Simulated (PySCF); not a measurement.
Geometry relaxation of SiH$_{2}$OF (part 1 of 2)

SiH$_{2}$OF, multiplicity 2, SMILES O[SiH]F, computed with PBE0/def2-TZVP, UKS, dispersion D4 (PySCF 2.14.0).

The atoms were displaced at random from an optimised geometry. Figures and captions count atoms from 1; the log counts them from 0 in places.

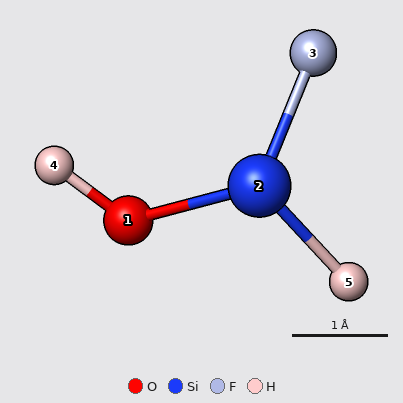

Figure 1. The starting structure (ball-and-stick view, seen on its broad side; atoms are numbered from 1 in the order of the input). Bond lengths as drawn: F–Si 1.58 Å, H–O 0.98 Å, H–Si 1.46 Å and O–Si 1.62 Å.

## The input (input.py)
```python
from pyscf import gto, dft
from pyscf.geomopt.geometric_solver import kernel as optimise

molecule = gto.Mole()
molecule.atom = 'input.xyz'
molecule.basis = 'def2-tzvp'
molecule.verbose = 3
molecule.spin = 1
molecule.charge = 0
molecule.max_memory = 1860
molecule.build()

mf = dft.UKS(molecule)
mf.xc = 'pbe0'
mf = mf.density_fit(auxbasis='def2-universal-jkfit')
mf.max_cycle = 100
mf.conv_tol = 1e-09
mf.grids.level = 4
mf.disp = 'd4'
converged, mol_eq = optimise(mf, maxsteps=100)
print('converged:', converged)
print(mol_eq.tostring())

mf.reset(mol_eq)
molecule = mol_eq
mf.kernel()
e_final = mf.e_tot
print('E = %.10f Eh' % e_final)
```

## File input.xyz
```
5

O     -0.574342    -0.903458    -0.264448
Si     0.294520     0.225413     0.512684
F      0.227548     1.615444    -0.239724
H     -1.534712    -0.782791    -0.384637
H      1.668296    -0.245875     0.388376
```

Hardware: 1 thread of Arm Neoverse V1, 24 GiB of memory available, shared host.

Command:
```bash
OMP_NUM_THREADS=1 python input.py
```

## Output
```
#|     Arguments passed to driver run_optimizer():      |#
customengine              <pyscf.geomopt.geometric_solver.PySCFEngine object>
maxiter                   100
----------------------------------------------------------
Custom engine selected.
Bonds will be generated from interatomic distances less than 1.20 times sum of covalent radii
15 internal coordinates being used (instead of 15 Cartesians)
Internal coordinate system (atoms numbered from 1):
Distance 1-2
Distance 1-4
Distance 2-3
Distance 2-5
Angle 2-1-4
Angle 1-2-3
Angle 1-2-5
Angle 3-2-5
Dihedral 4-1-2-3
Dihedral 4-1-2-5
Translation-X 1-5
Translation-Y 1-5
Translation-Z 1-5
Rotation-A 1-5
Rotation-B 1-5
Rotation-C 1-5
<class 'geometric.internal.Distance'> : 4
<class 'geometric.internal.Angle'> : 4
<class 'geometric.internal.Dihedral'> : 2
<class 'geometric.internal.TranslationX'> : 1
<class 'geometric.internal.TranslationY'> : 1
<class 'geometric.internal.TranslationZ'> : 1
<class 'geometric.internal.RotationA'> : 1
<class 'geometric.internal.RotationB'> : 1
<class 'geometric.internal.RotationC'> : 1
> ===== Optimization Info: ====
> Job type: Energy minimization
> Maximum number of optimization cycles: 100
> Initial / maximum trust radius (Angstrom): 0.100 / 0.300
> Convergence Criteria:
> Will converge when all 5 criteria are reached:
>  |Delta-E| < 1.00e-06
>  RMS-Grad  < 3.00e-04
>  Max-Grad  < 4.50e-04
>  RMS-Disp  < 1.20e-03
>  Max-Disp  < 1.80e-03
> === End Optimization Info ===

Geometry optimization cycle 1
Cartesian coordinates (Angstrom)
 Atom        New coordinates             dX        dY        dZ
   O  -0.574342  -0.903458  -0.264448    0.000000  0.000000  0.000000
  Si   0.294520   0.225413   0.512684    0.000000 -0.000000  0.000000
   F   0.227548   1.615444  -0.239724    0.000000  0.000000  0.000000
   H  -1.534712  -0.782791  -0.384637    0.000000  0.000000  0.000000
   H   1.668296  -0.245875   0.388376    0.000000  0.000000  0.000000

WARN: Mole.unit (angstrom) is changed to Bohr

WARN: HOMO -0.173714187448162 >= LUMO -0.173714187448155

converged SCF energy = -465.610538152613  <S^2> = 0.75193393  2S+1 = 2.001933
--------------- DFUKS_Scanner gradients ---------------
         x                y                z
0 O     0.0229725291     0.0038910199     0.0066509157
1 Si     0.0026349022     0.0035103486    -0.0094285110
2 F     0.0022504469    -0.0134733300     0.0065547861
3 H    -0.0162419820     0.0021513117    -0.0024554185
4 H    -0.0115965088     0.0039176147    -0.0013080527
----------------------------------------------
cycle 1: E = -465.610538153  dE = -465.611  norm(grad) = 0.0367537
Step    0 : Gradient = 1.644e-02/2.423e-02 (rms/max) Energy = -465.6105381526
Hessian Eigenvalues: 2.30000e-02 5.00000e-02 5.00000e-02 ... 4.70648e-01 5.22977e-01 5.48578e-01

Geometry optimization cycle 2
Cartesian coordinates (Angstrom)
 Atom        New coordinates             dX        dY        dZ
   O  -0.596312  -0.907570  -0.278002   -0.021970 -0.004112 -0.013554
  Si   0.299378   0.220612   0.492746    0.004858 -0.004801 -0.019938
   F   0.208330   1.634773  -0.242638   -0.019218  0.019329 -0.002914
   H  -1.541742  -0.782924  -0.375666   -0.007030 -0.000133  0.008971
   H   1.710630  -0.255998   0.415084    0.042334 -0.010123  0.026708
converged SCF energy = -465.611629611303  <S^2> = 0.75197685  2S+1 = 2.0019759
--------------- DFUKS_Scanner gradients ---------------
         x                y                z
0 O    -0.0001565030     0.0007553217     0.0021268585
1 Si    -0.0002897216     0.0026550574    -0.0059823524
2 F     0.0000349710    -0.0030416458     0.0031609896
3 H    -0.0001842844    -0.0003035886    -0.0004218833
4 H     0.0005997845    -0.0000510403     0.0011453942
----------------------------------------------
cycle 2: E = -465.611629611  dE = -0.00109146  norm(grad) = 0.00832246
Step    1 : Displace = 3.038e-02/5.138e-02 (rms/max) Trust = 1.000e-01 (=) Grad = 3.722e-03/6.551e-03 (rms/max) E (change) = -465.6116296113 (-1.091e-03) Quality = 0.936
Hessian Eigenvalues: 2.29021e-02 4.99980e-02 5.00000e-02 ... 4.45886e-01 4.93461e-01 5.44201e-01

Geometry optimization cycle 3
Cartesian coordinates (Angstrom)
 Atom        New coordinates             dX        dY        dZ
   O  -0.591721  -0.904934  -0.280055    0.004591  0.002636 -0.002053
  Si   0.294368   0.221644   0.508059   -0.005010  0.001031  0.015313
   F   0.208251   1.630782  -0.248270   -0.000079 -0.003991 -0.005632
   H  -1.535817  -0.781747  -0.376425    0.005926  0.001177 -0.000759
   H   1.704900  -0.257545   0.406695   -0.005730 -0.001547 -0.008389
converged SCF energy = -465.611721400746  <S^2> = 0.75204075  2S+1 = 2.0020397
--------------- DFUKS_Scanner gradients ---------------
         x                y                z
0 O    -0.0013820440     0.0004607414     0.0001178885
1 Si    -0.0014107423     0.0013205068    -0.0001024851
2 F     0.0002709547    -0.0011458617     0.0004927102
3 H     0.0017489711    -0.0002842132    -0.0000308191
4 H     0.0007876880    -0.0003330087    -0.0004592192
----------------------------------------------
cycle 3: E = -465.611721401  dE = -9.17894e-05  norm(grad) = 0.0034048
Step    2 : Displace = 9.820e-03/1.643e-02 (rms/max) Trust = 1.414e-01 (+) Grad = 1.523e-03/1.935e-03 (rms/max) E (change) = -465.6117214007 (-9.179e-05) Quality = 0.876
Hessian Eigenvalues: 2.24987e-02 4.99726e-02 5.00000e-02 ... 4.30973e-01 4.91544e-01 5.34263e-01

Geometry optimization cycle 4
Cartesian coordinates (Angstrom)
 Atom        New coordinates             dX        dY        dZ
   O  -0.591494  -0.905761  -0.283005    0.000227 -0.000827 -0.002951
  Si   0.296109   0.219893   0.505596    0.001741 -0.001751 -0.002463
   F   0.206827   1.631443  -0.248836   -0.001424  0.000661 -0.000567
   H  -1.537648  -0.781915  -0.374160   -0.001831 -0.000168  0.002265
   H   1.705469  -0.256384   0.409425    0.000568  0.001161  0.002730
converged SCF energy = -465.611734534118  <S^2> = 0.75202309  2S+1 = 2.0020221
--------------- DFUKS_Scanner gradients ---------------
         x                y                z
0 O    -0.0001155418     0.0001655344     0.0002271879
1 Si    -0.0001297323     0.0003234525    -0.0000982676
2 F     0.0000356794    -0.0003078555     0.0001744593
3 H     0.0000923521    -0.0000958355    -0.0001815344
4 H     0.0001294897    -0.0000650170    -0.0001019008
----------------------------------------------
cycle 4: E = -465.611734534  dE = -1.31334e-05  norm(grad) = 0.000657271
Step    3 : Displace = 2.844e-03/3.442e-03 (rms/max) Trust = 2.000e-01 (+) Grad = 2.939e-04/3.621e-04 (rms/max) E (change) = -465.6117345341 (-1.313e-05) Quality = 1.217
Hessian Eigenvalues: 2.02055e-02 4.96817e-02 4.99999e-02 ... 4.17300e-01 4.85978e-01 5.57547e-01

Geometry optimization cycle 5
Cartesian coordinates (Angstrom)
 Atom        New coordinates             dX        dY        dZ
   O  -0.591015  -0.906468  -0.285872    0.000479 -0.000707 -0.002867
  Si   0.295975   0.218889   0.504195   -0.000134 -0.001004 -0.001401
   F   0.205848   1.631535  -0.249688   -0.000978  0.000091 -0.000851
   H  -1.537850  -0.782583  -0.371894   -0.000202 -0.000668  0.002266
   H   1.705392  -0.255592   0.410769   -0.000077  0.000792  0.001344
converged SCF energy = -465.611736619622  <S^2> = 0.75201565  2S+1 = 2.0020146
--------------- DFUKS_Scanner gradients ---------------
         x                y                z
0 O    -0.0000026609     0.0000612746     0.0001602223
1 Si     0.0001708145    -0.0001675431     0.0000171588
2 F    -0.0000462690     0.0001174061    -0.0000345118
3 H    -0.0000568980    -0.0000033823    -0.0001249841
4 H    -0.0000540154     0.0000126013     0.0000022257
----------------------------------------------
cycle 5: E = -465.61173662  dE = -2.0855e-06  norm(grad) = 0.000355025
Step    4 : Displace = 1.924e-03/2.731e-03 (rms/max) Trust = 2.828e-01 (+) Grad = 1.588e-04/2.399e-04 (rms/max) E (change) = -465.6117366196 (-2.086e-06) Quality = 1.246
Hessian Eigenvalues: 1.17086e-02 4.84538e-02 4.99998e-02 ... 4.41929e-01 5.13077e-01 5.76940e-01

Geometry optimization cycle 6
Cartesian coordinates (Angstrom)
 Atom        New coordinates             dX        dY        dZ
   O  -0.590425  -0.907087  -0.288674    0.000590 -0.000620 -0.002802
  Si   0.295186   0.218429   0.502956   -0.000789 -0.000460 -0.001239
   F   0.205289   1.631486  -0.250571   -0.000559 -0.000049 -0.000883
   H  -1.537926  -0.784393  -0.369772   -0.000076 -0.001810  0.002122
   H   1.705066  -0.254713   0.411519   -0.000326  0.000879  0.000750
converged SCF energy = -465.611737564321  <S^2> = 0.75201173  2S+1 = 2.0020107
--------------- DFUKS_Scanner gradients ---------------
         x                y                z
0 O     0.0000549402    -0.0000206627     0.0000864593
1 Si     0.0001677397    -0.0002800958     0.0000700253
2 F    -0.0000544799     0.0002262743    -0.0000975614
3 H    -0.0000862421     0.0000645994    -0.0000628921
4 H    -0.0000717687     0.0000293281     0.0000236264
----------------------------------------------
cycle 6: E = -465.611737564  dE = -9.44699e-07  norm(grad) = 0.000456329
Step    5 : Displace = 1.754e-03/2.632e-03 (rms/max) Trust = 3.000e-01 (+) Grad = 2.041e-04/3.339e-04 (rms/max) E (change) = -465.6117375643 (-9.447e-07) Quality = 1.350
Hessian Eigenvalues: 5.18411e-03 4.73935e-02 4.99997e-02 ... 4.43424e-01 5.19747e-01 5.74355e-01

Geometry optimization cycle 7
Cartesian coordinates (Angstrom)
 Atom        New coordinates             dX        dY        dZ
   O  -0.589565  -0.907832  -0.292526    0.000860 -0.000745 -0.003852
  Si   0.293746   0.218272   0.501135   -0.001441 -0.000157 -0.001821
   F   0.204711   1.631486  -0.251899   -0.000578  0.000000 -0.001328
   H  -1.538039  -0.788426  -0.366997   -0.000113 -0.004033  0.002776
   H   1.704354  -0.253379   0.412130   -0.000712  0.001334  0.000611
converged SCF energy = -465.611738411171  <S^2> = 0.75200761  2S+1 = 2.0020066
--------------- DFUKS_Scanner gradients ---------------
         x                y                z
0 O     0.0000640653    -0.0001074372    -0.0000080001
1 Si     0.0000636482    -0.0001809099     0.0000684976
2 F    -0.0000276770     0.0001681745    -0.0000728720
3 H    -0.0000571318     0.0001149628     0.0000102231
4 H    -0.0000335248     0.0000228307     0.0000208775
```

The PySCF run behind this (5 atoms in its input) needed 3.4 min of wall time on one thread of Arm Neoverse V1. The machine was shared with other jobs.
